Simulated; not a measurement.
**P (charge -0.5): atomic calculation**

P with charge -0.5 in the configuration [Ne] 3s2 3p3.5 (3p: 2.75 up, 0.75 down). Computed at this level: scalar-relativistic Kohn-Sham, PBE, spin-polarised, spherical densities, finite nucleus (the in-house radial solver).

**Input**
```
Z 15
configuration [Ne] 3s2 3p2.75 3p0.75
relativity scalar-relativistic
functional pbe,pbe
spin polarised
nucleus finite rms 3.1889 fm
c 137.035999084
```

Energies in input and log are in hartree, lengths in bohr (the nuclear radius in fm).

**The program's output**
```
1s      1   1.0000         -76.42831064
2s      1   1.0000          -6.23246175
2p      1   3.0000          -4.41453165
3s      1   1.0000          -0.39010976
3p      1   2.7500          -0.08742130
1s      2   1.0000         -76.42158622
2s      2   1.0000          -6.22558554
2p      2   3.0000          -4.40515304
3s      2   1.0000          -0.33078920
3p      2   0.7500          -0.03406306
Etot -341.9950164754098
Ekin 343.06045495993544
Encl -817.905854907612
Eh 155.98695061956045
Exc -23.13656714729367
err 1.4937422457273658e-09
it 17
```

**Slater integrals of the outer shells (hartree)**

| integral | value |
| --- | --- |
| F0(3p,3p) | 0.3674 |
| F2(3p,3p) | 0.1797 |
| F0(3p,3s) | 0.4104 |
| G1(3p,3s) | 0.2602 |
| F0(3p,2p) | 0.5128 |
| F2(3p,2p) | 0.0710 |
| G0(3p,2p) | 0.0275 |
| G2(3p,2p) | 0.0268 |
| F0(3s,3s) | 0.4700 |
| F0(3s,2p) | 0.6297 |
| G1(3s,2p) | 0.0417 |
| F0(2p,2p) | 1.8941 |
| F2(2p,2p) | 0.8723 |

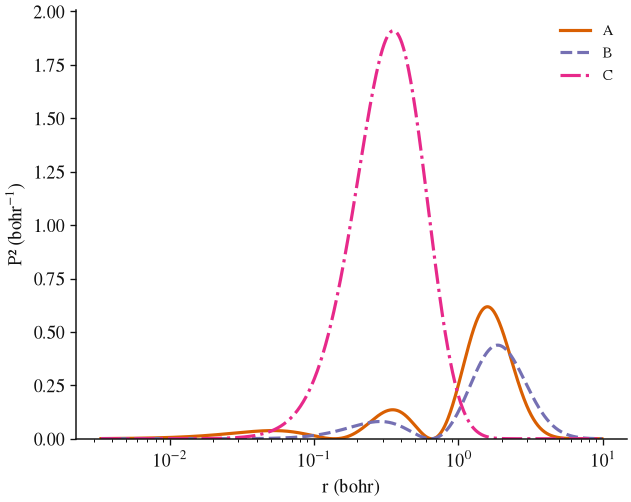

Fig. 1: The radial probability densities P² of 2p up, 3p up and 3s up. A is 3s up; B is 3p up; C is 2p up. 2p up: outer maximum at 0.354 bohr, ⟨r⟩ = 0.485 bohr, 0 nodes, eigenvalue −120.1 eV; 3s up: outer maximum at 1.59 bohr, ⟨r⟩ = 1.92 bohr, 2 nodes, eigenvalue −10.6 eV; 3p up: outer maximum at 1.87 bohr, ⟨r⟩ = 2.49 bohr, 1 node, eigenvalue −2.38 eV.

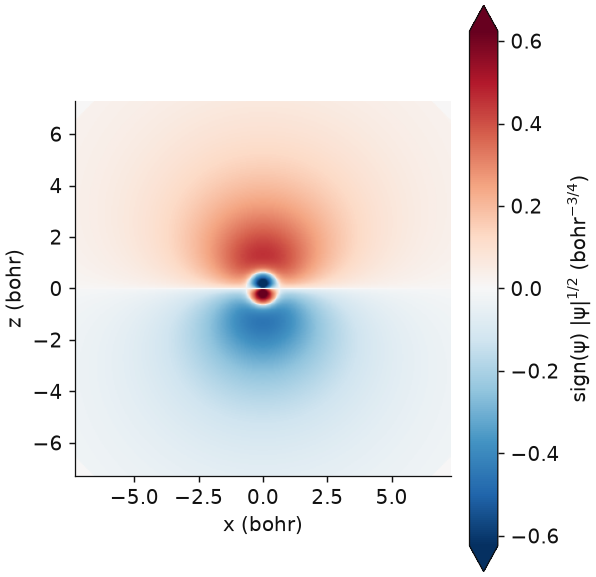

Fig. 2: One occupied orbital of up spin is shown. In the xz plane through the nucleus, the colour gives the signed square root of ψ. The radial function comes from the spherical calculation and is multiplied by a real spherical harmonic; the overall sign is chosen so that the largest lobe of P(r) is positive; at the scalar-relativistic level it is the large component. It is 3p(z) of up spin. It has the nodal plane xy and 1 radial node, at r = 0.642 bohr. The outermost maximum of P² lies at 1.87 bohr, ⟨r⟩ = 2.49 bohr, 90 % of the charge lies within 4.01 bohr, and the eigenvalue is −2.38 eV, with 2.75 electrons in the shell for this spin.

**Summary**

- outcome: converged
- total energy: −341.995016 hartree
- kinetic energy: 343.060455 hartree
- electron–nucleus energy: −817.905855 hartree
- Hartree energy: 155.986951 hartree
- exchange–correlation energy: −23.136567 hartree
- radius at density 0.001 e/bohr³: 4.50 bohr
- SCF iterations: 17
- hardware: 1 CPU thread, shared host

The run behind this took 0.18 s on one thread (processor not recorded).
